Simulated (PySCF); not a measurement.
**C3H3NSe: excited-state calculation**

C3H3NSe, SMILES c1c[se]cn1, computed with TDDFT PBE0/def2-SVPD, vertical, gas phase, core orbitals frozen in the response (PySCF 2.14.0).

The geometry comes from this level: GFN2-xTB.

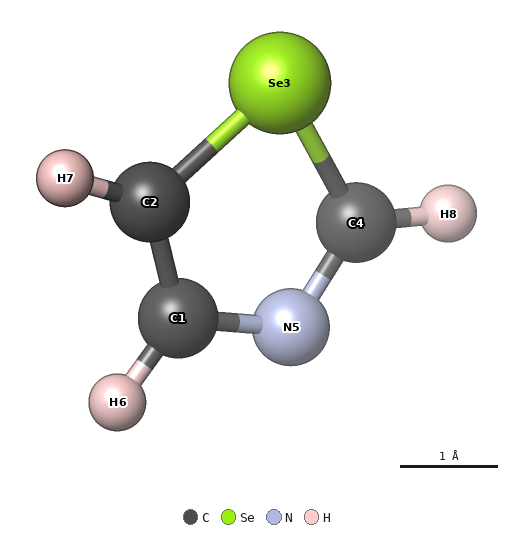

*The input geometry (ball-and-stick view, seen at a tilt; atoms are numbered from 1 in the order of the input).*

### Input file
```
{"job": {"kind": "uv", "xc": "PBE0", "basis": "def2-SVPD", "nstates": 6, "ntriplets": 2}, "charge": 0, "multiplicity": 1}
C     -0.578222    -0.776929    -0.132689
C     -1.067933     0.471566     0.094846
Se     0.309047     1.696975     0.292827
C      1.396763     0.182136     0.009789
N      0.765357    -0.911538    -0.174948
H     -1.183735    -1.654545    -0.279629
H     -2.102377     0.754768     0.158865
H      2.470156     0.246980     0.006373
```

The first line tells a small driver script what to run in PySCF; the rest is the geometry in Å.

Launched with:
```bash
OMP_NUM_THREADS=1 python <driver script> task.json out
```

### Output
```
coarse grid: 35408 points
cycle   1  E = -2571.4895115361  dE = -2.336e-03  |g| = 3.248e-01  |ddm| = 5.082e+00
cycle   2  E = -2571.4303230145  dE =  5.919e-02  |g| = 5.815e-01  |ddm| = 1.774e+00
cycle   3  E = -2571.5135538008  dE = -8.323e-02  |g| = 6.987e-02  |ddm| = 1.263e+00
cycle   4  E = -2571.5146040768  dE = -1.050e-03  |g| = 2.902e-02  |ddm| = 1.374e-01
cycle   5  E = -2571.5147763280  dE = -1.723e-04  |g| = 1.165e-02  |ddm| = 5.520e-02
cycle   6  E = -2571.5148117906  dE = -3.546e-05  |g| = 3.777e-03  |ddm| = 1.908e-02
cycle   7  E = -2571.5148157750  dE = -3.984e-06  |g| = 5.987e-04  |ddm| = 6.193e-03
final grid: 73808 points
cycle   8  E = -2571.5148237646  dE =  2.069e-07  |g| = 1.070e-03  |ddm| = 7.590e-03
cycle   9  E = -2571.5148227758  dE =  9.889e-07  |g| = 2.126e-03  |ddm| = 5.300e-03
cycle  10  E = -2571.5148241088  dE = -1.333e-06  |g| = 1.776e-04  |ddm| = 3.535e-03
cycle  11  E = -2571.5148241166  dE = -7.866e-09  |g| = 2.445e-05  |ddm| = 2.528e-04
cycle  12  E = -2571.5148241168  dE = -1.401e-10  |g| = 4.968e-06  |ddm| = 5.220e-05
```

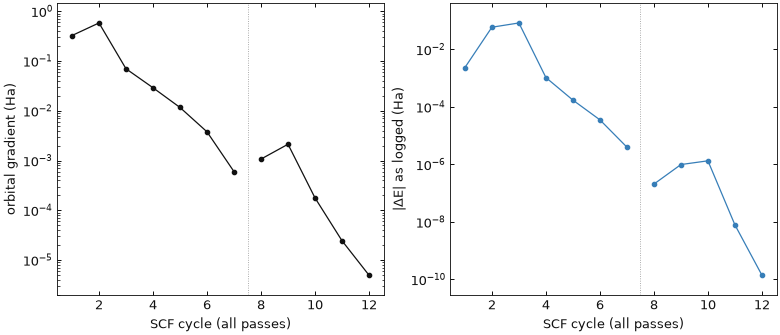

*Convergence of the self-consistent field: orbital gradient and size of the energy change against the SCF cycle. The dotted line marks the change from a coarse to the final integration grid.*

The first 7 cycles use a coarse grid, the final grid takes over at cycle 8, and the field converges after 12 cycles in all.

```
converged SCF energy = -2571.5148241168

Static polarisability (au): isotropic 63.506, principal 43.508 68.295 78.716

Singlet excitations
state   eV       nm        f      main configurations
  1   5.0375    246.1   0.00003   H-1->L 0.99
  2   5.3516    231.7   0.00085   H->L+1 0.96
  3   5.3548    231.5   0.05249   H->L 0.83, H-1->L+1 0.10
  4   5.9792    207.4   0.05270   H-2->L 0.77, H-1->L+1 0.10
  5   6.0678    204.3   0.00064   H-2->L+1 0.96
  6   6.4752    191.5   0.08290   H-1->L+1 0.73, H-2->L 0.10

Triplet excitations (Tamm-Dancoff, eV): 3.6212 4.5679
```

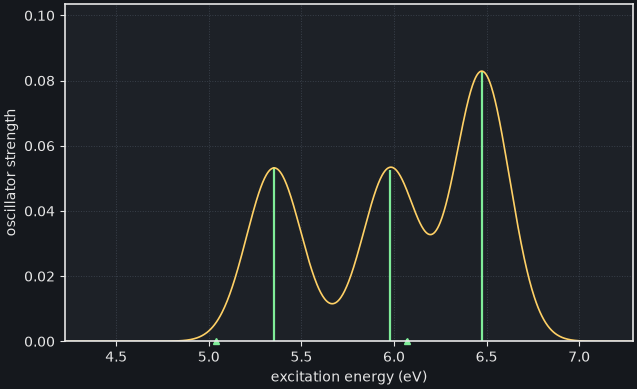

*Computed excitations as sticks (degenerate states added up, dark ones marked on the axis), with a Gaussian envelope of 0.35 eV full width at half maximum, scaled to the tallest.*

Of the 6 states the lowest lies at 5.04 eV (f = 0.000); the strongest line is at 6.48 eV, or 191 nm (f = 0.083).

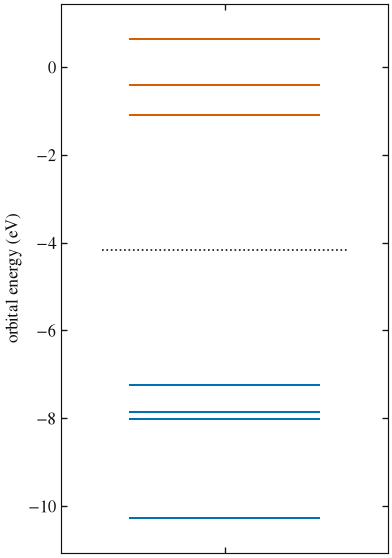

*Orbital energies near the frontier; the dotted line parts filled from empty levels, and levels within 0.02 eV of each other stand side by side.*

Highest filled −7.25 eV, lowest empty −1.09 eV, 6.16 eV apart.

### Key numbers

- outcome: converged
- total energy: −2571.514824 hartree
- HOMO: −7.25 eV
- LUMO: −1.09 eV
- dipole moment: 1.52 D
- mean polarisability: 63.51 a.u.
- lowest singlet excitation: 5.04 eV
- hardware: 1 CPU thread, shared host
- wall time: 11 s
- peak memory: 0.64 GiB

### Remarks

Spin–orbit coupling is left out, which matters for the heavy atoms.

Hardware used: one thread of Arm Neoverse V2. The machine was shared with other jobs.
